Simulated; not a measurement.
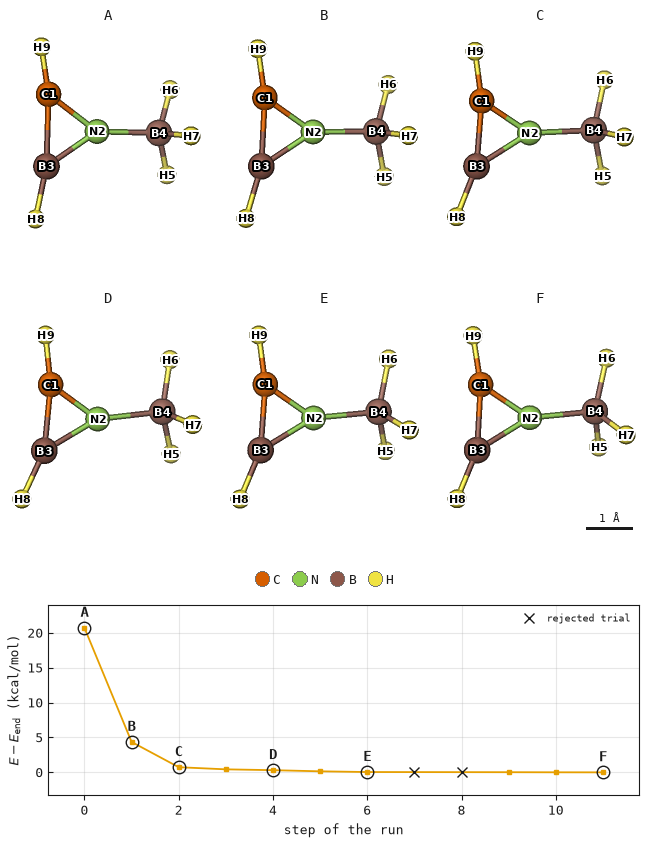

Frames of a relaxation of CH₅B₂N, marked on the history of the run. A ball-and-stick model, seen at a tilt.



Method: RKS PBE-D4/def2-SVP. (force threshold 0.03 eV/Å; at most 250 steps)

### Describe the path.

The atom that moves furthest after the best rigid fit is H6 (0.46 Å). Largest moves by element: H 0.46 Å, C 0.21 Å, B 0.14 Å, N 0.07 Å. Some distances before and after: C1–B3 1.589 → 1.463 Å, B4–H5 1.150 → 1.240 Å, N2–B4 1.438 → 1.521 Å, B4–H6 1.150 → 1.226 Å. Bond angles that change, for instance: N2–B3–H8 135.2° → 145.2°, B3–N2–B4 145.4° → 155.3°, C1–B3–H8 169.4° → 160.4°. Among other motions, torsion angles change about N2–B4 by about 30°. After 9 accepted moves (11 points after the start) the energy has fallen by 20.7 kcal/mol. The largest force component goes from 5.7 to 0.024 eV/Å. The line search rejected the trial steps at points 7, 8 of the run, counted from 0. The forces were under the threshold at step 9 (counted from 0), but the run went on from there. From step 0 to 1: H8 moves most (0.13 Å), energy −16.4 kcal/mol. From step 1 to 2: H8 moves most (0.15 Å), energy −3.62 kcal/mol. From step 2 to 4: H atoms move most (0.13 Å), energy −0.43 kcal/mol. From step 4 to 6: H7 moves most (0.12 Å), energy −0.27 kcal/mol. From step 6 to 11: H7 moves most (0.11 Å), energy −0.04 kcal/mol.

| step | E − E(0), kcal/mol | largest force component, eV/Å | note |
| --- | --- | --- | --- |
| 0 | 0.00 | 5.7489 |  |
| 1 | -16.36 | 2.3862 |  |
| 2 | -19.98 | 0.6262 |  |
| 3 | -20.29 | 0.1939 |  |
| 4 | -20.41 | 0.3233 |  |
| 5 | -20.57 | 0.1190 |  |
| 6 | -20.68 | 0.0450 |  |
| 7 | -20.65 | 0.2132 | rejected |
| 8 | -20.65 | 0.1829 | rejected |
| 9 | -20.70 | 0.0259 |  |
| 10 | -20.71 | 0.0647 |  |
| 11 | -20.72 | 0.0236 |  |

Run time: a run of the calculation behind this (9 atoms in its input) needed 19 s of wall time on 2 threads of Intel Xeon Platinum 8259CL. Launch command: `dft run in.yaml --threads 2 --pin off --events-out ev --progress --plain --max-ram 4352MiB`. The host was shared, so the time is rough. The program was a development build.
